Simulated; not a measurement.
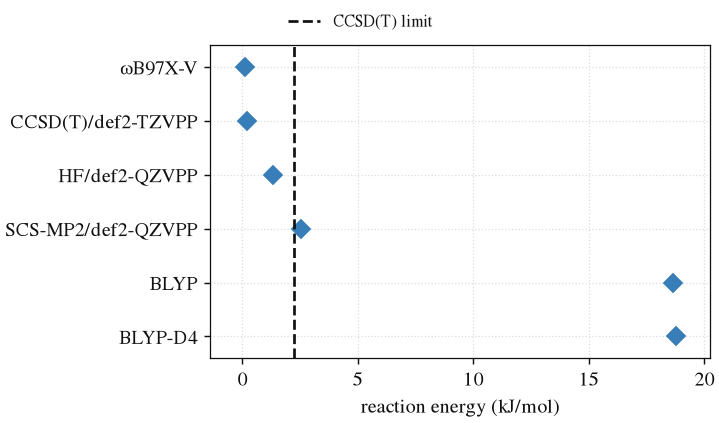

Electronic reaction energy of AsNH₄Te (N[AsH][TeH]) + CH₆Si (C[SiH3]) → CH₆SiTe (C[SiH2][TeH]) + AsNH₄ (N[AsH2]) (SMILES in brackets) at several levels (functionals in def2-TZVPP unless a basis is named), isolated molecules at PBE0-D4 triple-zeta geometries, minima by their frequencies, no zero-point or thermal terms. The line is frozen-core CCSD(T) at the basis limit (MP2 extrapolated from triple and quadruple zeta, plus CCSD(T) less MP2 in a smaller set). No dispersion term is added to BLYP. The distance of CCSD(T)/def2-TZVPP and SCS-MP2/def2-QZVPP to the limit includes basis error. Core potentials past Kr.

What range do the values span, the line included?

From 0.1 kJ/mol (ωB97X-V) to 18.8 kJ/mol (BLYP-D4).

What do zero-point energy and temperature add?

Zero-point change −0.5 kJ/mol; at 298.15 K and 1 bar the CCSD(T) limit plus thermal terms gives an enthalpy of reaction of 1.8 and a free energy of −1.7 kJ/mol (harmonic PBE0-D4 modes, ideal gas).

Known limits of this run: no scalar relativity up to krypton; outer-core shells are correlated without core-valence functions, which makes the correlated values less sure; spin-orbit coupling is left out, and with Te it can shift these values.
